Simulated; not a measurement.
# Mg on W(110): change of the work function, part 2 of 4

Aim: the work function of W(110) at several coverages of Mg (hollow site), and the dipole that each adsorbate carries.

Plane-wave DFT, PBE, built-in PAW.

So far, work function, upper face (eV): step 2 (the clean slab) 4.84.

## 3. The covered slab, k-mesh 4×4×1, coverage 0.111 ML

System of this step: MgW36 (Mg/W(110)). The cell holds 37 atoms: 36 W and 1 Mg. Cell: a = 8.210 Å, b = 8.210 Å, c = 27.425 Å, α = 90.0°, β = 90.0°, γ = 70.5°. Vacuum lies along c.

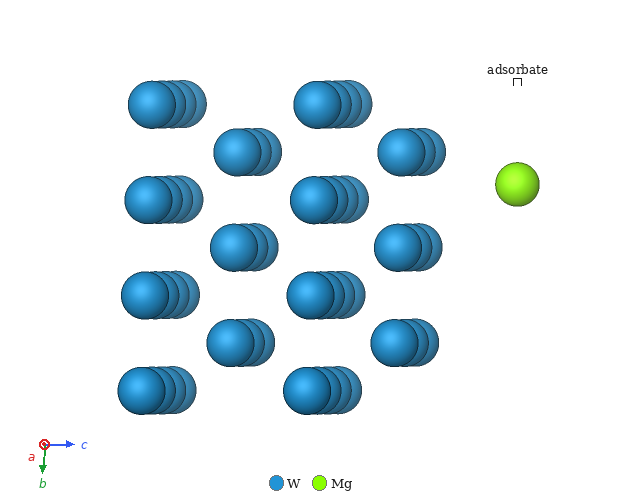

The cell of this step (tungsten blue, magnesium green). Some periodic images of atoms are drawn too.

The clean slab as it ended is repeated in the plane and the adsorbate is set on one face; the cell's size fixes the coverage, and the k-mesh shrinks with it to keep the sampling density about even. Adsorbate and upper layers relax, since the dipole depends on the height.

Contents of input.yaml:

```yaml
crystal:
  lattice:
    - [6.7033722855, -4.74, 0.0]
    - [6.7033722855, 4.74, 0.0]
    - [0.0, 0.0, 27.4250111075]
  atoms:
    - { symbol: W, position: [0.0, 0.0, 0.3281675973] }
    - { symbol: W, position: [0.1666666667, 0.1666666667, 0.4096427668] }
    - { symbol: W, position: [0.0, 0.0, 0.4924990781] }
    - { symbol: W, position: [0.1666666667, 0.1666666667, 0.5724322775] }
    - { symbol: W, position: [0.0, 0.3333333333, 0.3281675973] }
    - { symbol: W, position: [0.1666666667, 0.5, 0.4096427668] }
    - { symbol: W, position: [0.0, 0.3333333333, 0.4924990781] }
    - { symbol: W, position: [0.1666666667, 0.5, 0.5724322775] }
    - { symbol: W, position: [0.0, 0.6666666667, 0.3281675973] }
    - { symbol: W, position: [0.1666666667, 0.8333333333, 0.4096427668] }
    - { symbol: W, position: [0.0, 0.6666666667, 0.4924990781] }
    - { symbol: W, position: [0.1666666667, 0.8333333333, 0.5724322775] }
    - { symbol: W, position: [0.3333333333, 0.0, 0.3281675973] }
    - { symbol: W, position: [0.5, 0.1666666667, 0.4096427668] }
    - { symbol: W, position: [0.3333333333, 0.0, 0.4924990781] }
    - { symbol: W, position: [0.5, 0.1666666667, 0.5724322775] }
    - { symbol: W, position: [0.3333333333, 0.3333333333, 0.3281675973] }
    - { symbol: W, position: [0.5, 0.5, 0.4096427668] }
    - { symbol: W, position: [0.3333333333, 0.3333333333, 0.4924990781] }
    - { symbol: W, position: [0.5, 0.5, 0.5724322775] }
    - { symbol: W, position: [0.3333333333, 0.6666666667, 0.3281675973] }
    - { symbol: W, position: [0.5, 0.8333333333, 0.4096427668] }
    - { symbol: W, position: [0.3333333333, 0.6666666667, 0.4924990781] }
    - { symbol: W, position: [0.5, 0.8333333333, 0.5724322775] }
    - { symbol: W, position: [0.6666666667, 0.0, 0.3281675973] }
    - { symbol: W, position: [0.8333333333, 0.1666666667, 0.4096427668] }
    - { symbol: W, position: [0.6666666667, 0.0, 0.4924990781] }
    - { symbol: W, position: [0.8333333333, 0.1666666667, 0.5724322775] }
    - { symbol: W, position: [0.6666666667, 0.3333333333, 0.3281675973] }
    - { symbol: W, position: [0.8333333333, 0.5, 0.4096427668] }
    - { symbol: W, position: [0.6666666667, 0.3333333333, 0.4924990781] }
    - { symbol: W, position: [0.8333333333, 0.5, 0.5724322775] }
    - { symbol: W, position: [0.6666666667, 0.6666666667, 0.3281675973] }
    - { symbol: W, position: [0.8333333333, 0.8333333333, 0.4096427668] }
    - { symbol: W, position: [0.6666666667, 0.6666666667, 0.4924990781] }
    - { symbol: W, position: [0.8333333333, 0.8333333333, 0.5724322775] }
    - { symbol: Mg, position: [0.28, 0.28, 0.6718324027] }
kpoints:
  mp_grid: { grid: [4, 4, 1] }
hamiltonian:
  xc: pbe
scf:
  occupations: { method: fermi_dirac, width: 0.1 }
  convergence: { dr2_threshold: 1.0e-08 }
efield:
  axis: 3
  dipole_correction: true
  ramp_position: 0.97
  ramp_width: 0.06
relax:
  f_tol: 0.02
  max_steps: 60
  constraints:
    - { sites: [0, 1, 4, 5, 8, 9, 12, 13, 16, 17, 20, 21, 24, 25, 28, 29, 32, 33] }
output:
  write_potential: true
  write_density: true
  volumetric_format: npy
```

On the command line:

```sh
> dft run input.yaml --threads 4 --pin off --max-ram 16384MiB --backend cpu --events-out ev --progress --plain --runs-dir out
```

Numbers of over 12 decimals in the logs are rounded to 6 here.

Log:

```text
[...]
Crystal: 37 atoms, lattice volume = 1742.804 Å³
Basis set: ecut = 420 eV, 34103 PW (Γ), exchange–correlation on 120×120×384 points (8 copies of the dense FFT grid, shifted against one another)
Bands: 309, of which v1, the nominal top of the filled ones, is band 257 counted from 1 (256 counted from 0)
Symmetry: 2 space group operations
[...]
k-points: 7 of 16 (time reversal used)
[...]
SCF iter   1: F=—  HF=-375752.784370 eV  |F-HF|=—  |Δ(HF+E_count)|=         —  Δρ=8.81e-3  dr2=2.02e1  ethr=1.77e-3  p=0.488 e·Å  D=5.06e-2 V/Å  ΔV_dip=-1.39 eV  dr2_dipole=2.55e0  V_vac-E_F(+/−)=3.74/5.13 eV  ⟨swp⟩=9.6  Hψ=10936  notcnv=0
[...]
SCF iter  11: F=-375752.071562 eV  HF=-375752.071562 eV  |F-HF|=2.04e-9  |Δ(HF+E_count)|=  3.49e-10  Δρ=1.13e-7  dr2=4.96e-10  ethr=1.95e-12  p=0.457 e·Å  D=4.75e-2 V/Å  ΔV_dip=-1.30 eV  dr2_dipole=2.40e-12  V_vac-E_F(+/−)=3.60/4.91 eV  ⟨swp⟩=10.7  Hψ=14627  notcnv=0
SCF 1 converged in 11 iterations: F = -375752.071562 eV  dr2 = 4.96e-10
[...]
relax step   1: F+E_penalty+E_count = -375752.07156189 eV  Δ(F+E_penalty+E_count) = +0.000e0 eV  max|allowed force component| = 1.098e0 eV/Å  Δτ_max = 0.0000 Å  (11 SCF iters, accepted)
[...]
SCF iter   9: F=-375752.252186 eV  HF=-375752.252186 eV  |F-HF|=1.78e-8  |Δ(HF+E_count)|=   4.44e-8  Δρ=4.79e-7  dr2=8.60e-9  ethr=1.95e-12  p=0.461 e·Å  D=4.79e-2 V/Å  ΔV_dip=-1.31 eV  dr2_dipole=4.13e-10  V_vac-E_F(+/−)=3.59/4.90 eV  ⟨swp⟩=12.0  Hψ=16304  notcnv=0
SCF 2 converged in 9 iterations: F = -375752.252186 eV  dr2 = 8.60e-9
relax step   2: F+E_penalty+E_count = -375752.25218574 eV  Δ(F+E_penalty+E_count) = -1.806e-1 eV  max|allowed force component| = 8.377e-1 eV/Å  Δτ_max = 0.1940 Å  (9 SCF iters, accepted)
SCF iter   1: F=—  HF=-375752.401966 eV  |F-HF|=—  |Δ(HF+E_count)|=         —  Δρ=2.07e-3  dr2=5.26e-1  ethr=2.93e-4  p=0.461 e·Å  D=4.79e-2 V/Å  ΔV_dip=-1.31 eV  dr2_dipole=1.13e-1  V_vac-E_F(+/−)=3.60/4.91 eV  ⟨swp⟩=6.7  Hψ=6772  notcnv=0
[...]
SCF iter   9: F=-375752.376533 eV  HF=-375752.376533 eV  |F-HF|=1.07e-8  |Δ(HF+E_count)|=   8.55e-8  Δρ=3.58e-7  dr2=5.65e-9  ethr=1.95e-12  p=0.444 e·Å  D=4.61e-2 V/Å  ΔV_dip=-1.27 eV  dr2_dipole=2.05e-10  V_vac-E_F(+/−)=3.63/4.90 eV  ⟨swp⟩=12.3  Hψ=16328  notcnv=0
SCF 3 converged in 9 iterations: F = -375752.376533 eV  dr2 = 5.65e-9
relax step   3: F+E_penalty+E_count = -375752.37653282 eV  Δ(F+E_penalty+E_count) = -1.243e-1 eV  max|allowed force component| = 2.361e-1 eV/Å  Δτ_max = 0.1995 Å  (9 SCF iters, accepted)
[...]
relax step   4: F+E_penalty+E_count = -375752.41842263 eV  Δ(F+E_penalty+E_count) = -4.189e-2 eV  max|allowed force component| = 1.787e-1 eV/Å  Δτ_max = 0.1948 Å  (9 SCF iters, accepted)
[...]
relax step   5: F+E_penalty+E_count = -375752.44955121 eV  Δ(F+E_penalty+E_count) = -3.113e-2 eV  max|allowed force component| = 9.489e-2 eV/Å  Δτ_max = 0.2000 Å  (9 SCF iters, accepted)
[...]
relax step   6: F+E_penalty+E_count = -375752.46111309 eV  Δ(F+E_penalty+E_count) = -1.156e-2 eV  max|allowed force component| = 6.638e-2 eV/Å  Δτ_max = 0.2000 Å  (8 SCF iters, accepted)
SCF iter   1: F=—  HF=-375752.460313 eV  |F-HF|=—  |Δ(HF+E_count)|=         —  Δρ=3.24e-4  dr2=5.22e-3  ethr=1.88e-6  p=0.426 e·Å  D=4.42e-2 V/Å  ΔV_dip=-1.21 eV  dr2_dipole=8.24e-4  V_vac-E_F(+/−)=3.68/4.89 eV  ⟨swp⟩=5.3  Hψ=5460  notcnv=0
[...]
SCF iter   8: F=-375752.462534 eV  HF=-375752.462534 eV  |F-HF|=5.06e-9  |Δ(HF+E_count)|=   3.05e-8  Δρ=1.91e-7  dr2=1.35e-9  ethr=1.95e-12  p=0.427 e·Å  D=4.44e-2 V/Å  ΔV_dip=-1.22 eV  dr2_dipole=3.99e-14  V_vac-E_F(+/−)=3.68/4.90 eV  ⟨swp⟩=11.0  Hψ=14327  notcnv=0
SCF 7 converged in 8 iterations: F = -375752.462534 eV  dr2 = 1.35e-9
relax step   7: F+E_penalty+E_count = -375752.46253382 eV  Δ(F+E_penalty+E_count) = -1.421e-3 eV  max|allowed force component| = 1.328e-2 eV/Å  Δτ_max = 0.0290 Å  (8 SCF iters, accepted)
NSCF: frozen V_eff on 7 k-points
[...]
SCF converged after 8 iterations
Free energy (F): -375752.462534 eV
[...]
Internal energy: -375751.552521 eV  (E = F + TS)
E sigma→0 (E₀):  -375752.007527 eV
Entropy (-TS):   -0.910013 eV (-24.595 meV/atom)
Fermi energy:    4.712315 eV
Dipole field:    D = 0.044357 V/Å  (p = 0.427214 e·Å, saw-weighted, corrected)
Work function:   Φ+ = 3.6790 eV   Φ− = 4.8955 eV
[...]
--- Forces (eV/Å), atoms counted from 1 ---
  atom   1  W     -0.00567676     0.00000000     0.36246607
  atom   2  W     -0.02924084     0.00000000    -0.36165369
  atom   3  W     -0.00968760     0.00000000     0.00700287
  atom   4  W     -0.00028744     0.00000000     0.00289909
  atom   5  W      0.00789647     0.00429423     0.36450123
  atom   6  W     -0.00086031    -0.00662705    -0.35864467
  atom   7  W     -0.00692721     0.00537767     0.00192206
  atom   8  W     -0.00982257     0.00230725     0.00334880
  atom   9  W     -0.00048967    -0.01265827     0.37380559
  atom  10  W      0.00655285    -0.01863997    -0.35700569
  atom  11  W      0.00420822    -0.00306771     0.00007966
  atom  12  W      0.00214370    -0.00322770     0.00169556
  atom  13  W      0.00789647    -0.00429423     0.36450123
  atom  14  W     -0.00086031     0.00662705    -0.35864467
  atom  15  W     -0.00692721    -0.00537767     0.00192206
  atom  16  W     -0.00982257    -0.00230725     0.00334880
  atom  17  W     -0.00011405     0.00000000     0.32226671
  atom  18  W      0.02927015     0.00000000    -0.35964060
  atom  19  W      0.00414648     0.00000000     0.00571550
  atom  20  W     -0.00159285     0.00000000     0.00021105
  atom  21  W     -0.00765218     0.00489990     0.36486932
  atom  22  W     -0.00763829     0.01637409    -0.35573713
  atom  23  W      0.00530175     0.00955466     0.00048524
  atom  24  W      0.01032657    -0.00005516     0.00287928
  atom  25  W     -0.00048967     0.01265827     0.37380559
  atom  26  W      0.00655285     0.01863997    -0.35700569
  atom  27  W      0.00420822     0.00306771     0.00007966
  atom  28  W      0.00214370     0.00322770     0.00169556
  atom  29  W     -0.00765218    -0.00489990     0.36486932
  atom  30  W     -0.00763829    -0.01637409    -0.35573713
  atom  31  W      0.00530175    -0.00955466     0.00048524
  atom  32  W      0.01032657     0.00005516     0.00287928
  atom  33  W      0.00632605     0.00000000     0.36282733
  atom  34  W     -0.00079547     0.00000000    -0.41063875
  atom  35  W     -0.00642714     0.00000000    -0.00355774
  atom  36  W      0.00587722     0.00000000    -0.01328188
  atom  37  Mg     0.00211079     0.00000000     0.00097773
  max |Σ_I F_I| component: 1.28e-5 eV/Å
--- Band table (eV; the first three rows and the last of 7) ---
  k-point 0: bands = [... 253 lower, 4.4245, 4.4259, 4.5171, 4.5203, 4.9342, 5.2311, 5.2409, 5.5265, ... 48 higher]
  k-point 1: bands = [... 253 lower, 4.6197, 4.6988, 4.7121, 4.7454, 4.7751, 4.8716, 4.9616, 4.9887, ... 48 higher]
  k-point 2: bands = [... 253 lower, 4.6128, 4.6974, 4.7165, 4.7542, 4.7683, 4.8627, 4.9514, 4.9633, ... 48 higher]
  k-point 6: bands = [... 253 lower, 4.2396, 4.2860, 4.3456, 4.4907, 4.5268, 4.5647, 4.5790, 4.6791, ... 48 higher]
--- Relaxed structure (7 steps of the walk, 7 accepted, 0 SCFs on fresh bases) ---
  F+E_penalty+E_count = -375752.46253382 eV   max|allowed force component| = 1.328e-2 eV/Å
  atoms:
    - { symbol: W, position: [0.0, 0.0, 0.328168] }
    - { symbol: W, position: [0.1666666667, 0.1666666667, 0.4096427668] }
    - { symbol: W, position: [0.000543679, 0.000543679, 0.492585] }
    - { symbol: W, position: [0.167826, 0.167826, 0.573773] }
    - { symbol: W, position: [-2.7755575615628914e-17, 0.333333, 0.328168] }
    - { symbol: W, position: [0.166667, 0.5, 0.4096427668] }
    - { symbol: W, position: [-0.00064477, 0.333415, 0.492307] }
    - { symbol: W, position: [0.162971, 0.503778, 0.571931] }
    - { symbol: W, position: [0.0, 0.6666666667, 0.328168] }
    - { symbol: W, position: [0.166667, 0.8333333333, 0.4096427668] }
    - { symbol: W, position: [-0.000716329, 0.667327, 0.492034] }
    - { symbol: W, position: [0.167105, 0.834188, 0.572633] }
    - { symbol: W, position: [0.333333, -2.7755575615628914e-17, 0.328168] }
    - { symbol: W, position: [0.5, 0.166667, 0.4096427668] }
    - { symbol: W, position: [0.333415, -0.00064477, 0.492307] }
    - { symbol: W, position: [0.503778, 0.162971, 0.571931] }
    - { symbol: W, position: [0.3333333333, 0.3333333333, 0.328168] }
    - { symbol: W, position: [0.5, 0.5, 0.4096427668] }
    - { symbol: W, position: [0.333311, 0.333311, 0.492180] }
    - { symbol: W, position: [0.498780, 0.498780, 0.573800] }
    - { symbol: W, position: [0.333333, 0.6666666667, 0.328168] }
    - { symbol: W, position: [0.500000, 0.833333, 0.4096427668] }
    - { symbol: W, position: [0.333262, 0.667245, 0.492310] }
    - { symbol: W, position: [0.499269, 0.832435, 0.572633] }
    - { symbol: W, position: [0.6666666667, 0.0, 0.328168] }
    - { symbol: W, position: [0.8333333333, 0.166667, 0.4096427668] }
    - { symbol: W, position: [0.667327, -0.000716329, 0.492034] }
    - { symbol: W, position: [0.834188, 0.167105, 0.572633] }
    - { symbol: W, position: [0.6666666667, 0.333333, 0.328168] }
    - { symbol: W, position: [0.833333, 0.500000, 0.4096427668] }
    - { symbol: W, position: [0.667245, 0.333262, 0.492310] }
    - { symbol: W, position: [0.832435, 0.499269, 0.572633] }
    - { symbol: W, position: [0.6666666667, 0.6666666667, 0.328168] }
    - { symbol: W, position: [0.8333333333, 0.8333333333, 0.4096427668] }
    - { symbol: W, position: [0.666135, 0.666135, 0.492616] }
    - { symbol: W, position: [0.833235, 0.833235, 0.572070] }
    - { symbol: Mg, position: [0.332811, 0.332811, 0.654809] }
```

Wall time 9.9 min (4 threads of AMD EPYC 9R14 (Zen 4), shared host); peak memory 9.9 GiB; 39 min of CPU time.

Step by step:

```
step  energy less that of the first step (eV)  largest force component (eV/Å)
   1                                   0.0000                          1.0978
   2                                  -0.1806                          0.8377
   3                                  -0.3050                          0.2361
   4                                  -0.3469                          0.1787
   5                                  -0.3780                          0.0949
   6                                  -0.3896                          0.0664
   7                                  -0.3910                          0.0133
```

The run keeps the 2 symmetry operations that it works with, so distortions that break them were not tested.

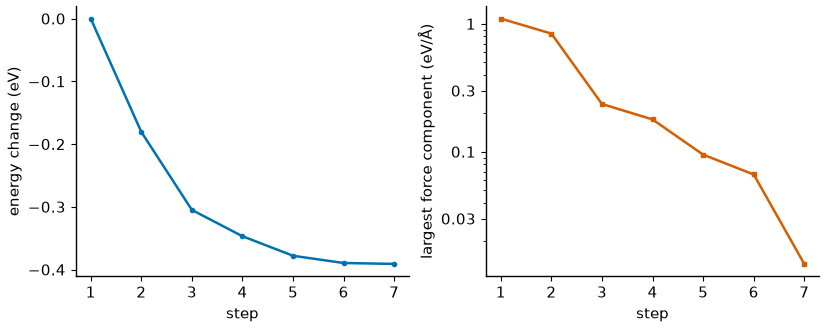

Energy and largest force along the relaxation.

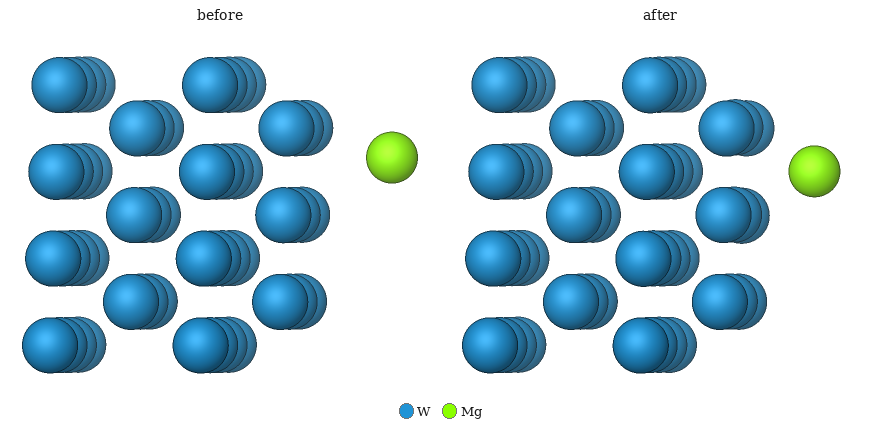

Before and after, at one scale.

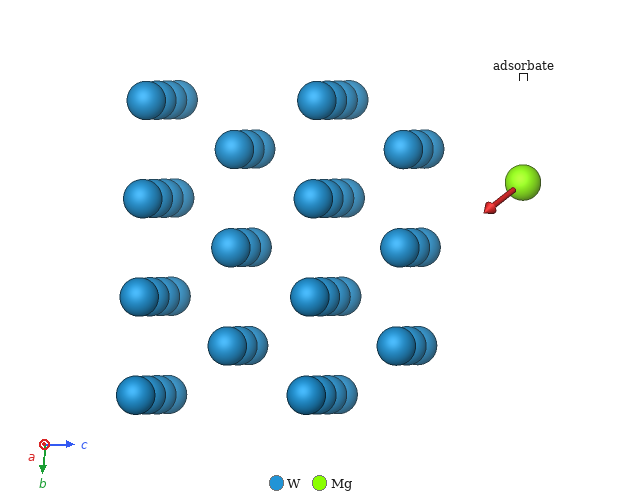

Displacements in the relaxation, exaggerated; the longest in the cell stands for 0.85 Å. Some periodic images of atoms are drawn too.

The atoms that moved most (Å):

```
atom      dx      dy      dz  length
Mg37   0.708   0.000  -0.467   0.848
 W20  -0.016   0.000   0.038   0.041
  W4   0.016   0.000   0.037   0.040
  W8   0.001   0.035  -0.014   0.038
 W16   0.001  -0.035  -0.014   0.038
 W11   0.000   0.007  -0.013   0.014
 W27   0.000  -0.007  -0.013   0.014
 W32  -0.011   0.001   0.006   0.012
```

The relaxed structure:

```xyz
37
Lattice="6.7034 -4.7400 0.0000 6.7034 4.7400 0.0000 0.0000 0.0000 27.4250" Properties=species:S:1:pos:R:3
W     0.0000    0.0000    9.0000
W     2.2345    0.0000   11.2345
W     0.0073    0.0000   13.5092
W     2.2500    0.0000   15.7357
W     2.2345    1.5800    9.0000
W     4.4689    1.5800   11.2345
W     2.2307    1.5834   13.5015
W     4.4695    1.6154   15.6852
W     4.4689    3.1600    9.0000
W     6.7034    3.1600   11.2345
W     4.4685    3.1665   13.4940
W     6.7120    3.1620   15.7045
W     2.2345   -1.5800    9.0000
W     4.4689   -1.5800   11.2345
W     2.2307   -1.5834   13.5015
W     4.4695   -1.6154   15.6852
W     4.4689    0.0000    9.0000
W     6.7034    0.0000   11.2345
W     4.4686    0.0000   13.4981
W     6.6870    0.0000   15.7365
W     6.7034    1.5800    9.0000
W     8.9378    1.5800   11.2345
W     6.7068    1.5831   13.5016
W     8.9269    1.5792   15.7045
W     4.4689   -3.1600    9.0000
W     6.7034   -3.1600   11.2345
W     4.4685   -3.1665   13.4940
W     6.7120   -3.1620   15.7045
W     6.7034   -1.5800    9.0000
W     8.9378   -1.5800   11.2345
W     6.7068   -1.5831   13.5016
W     8.9269   -1.5792   15.7045
W     8.9378    0.0000    9.0000
W    11.1723    0.0000   11.2345
W     8.9307    0.0000   13.5100
W    11.1710    0.0000   15.6890
Mg    4.4619    0.0000   17.9582
```

This step gave:

| Item | Value |
| --- | --- |
| energy at zero smearing | -375752.0075 eV |
| work function, upper face | 3.679 eV |
| work function, lower face | 4.895 eV |
| dipole along the normal | 0.4272 e·Å |
| step between the vacuum levels | -1.216 eV |

Running mean over 2.234 Å of the planar mean; the ramp of the sawtooth is left out. The electron's electrostatic potential energy less the Fermi level by z:

```
z (Å)  electron's electrostatic potential energy less the Fermi level (eV)
    4                                                                 4.89
    5                                                                 4.88
    6                                                                 4.75
    7                                                                 3.29
    8                                                                -5.76
    9                                                                -12.2
   10                                                                -12.6
   11                                                                -12.7
   12                                                                -12.5
   13                                                                -12.6
   14                                                                -12.9
   15                                                                -12.7
   16                                                                -11.6
   17                                                                -3.14
   18                                                                 2.44
   19                                                                 3.12
   20                                                                 3.60
   21                                                                 3.67
   22                                                                 3.68
   23                                                                 3.68
   24                                                                 3.68
```

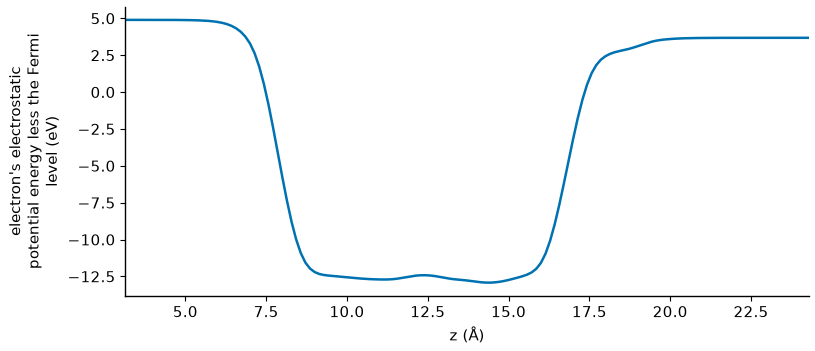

Electron's electrostatic potential energy less the Fermi level against z.

The relaxation took 7 steps and lowered the energy by 0.39 eV; the largest force on the free atoms ends at 0.013 eV/Å.

The covered face has 3.68 eV, -1.17 eV against the clean one; the bare back face has moved by -0.00 eV, a measure of how thin the slab is.

(Part 2 of 4 ends here.)

[Logs are printed without paths, hosts, clocks, repeated set-up lines and the standing remarks that a program may print on its own settings, such as how far it seeks lower states.]

[Hosts, paths, dates, database ids (printed as entryN), source tags and the programs' standing remarks are cut or masked in the printed files.]

[Maps of the electrostatic potential energy from the program leave out the sawtooth potential of an applied field or a dipole correction, so their vacuum need not be flat; planar profiles and work functions include it.]
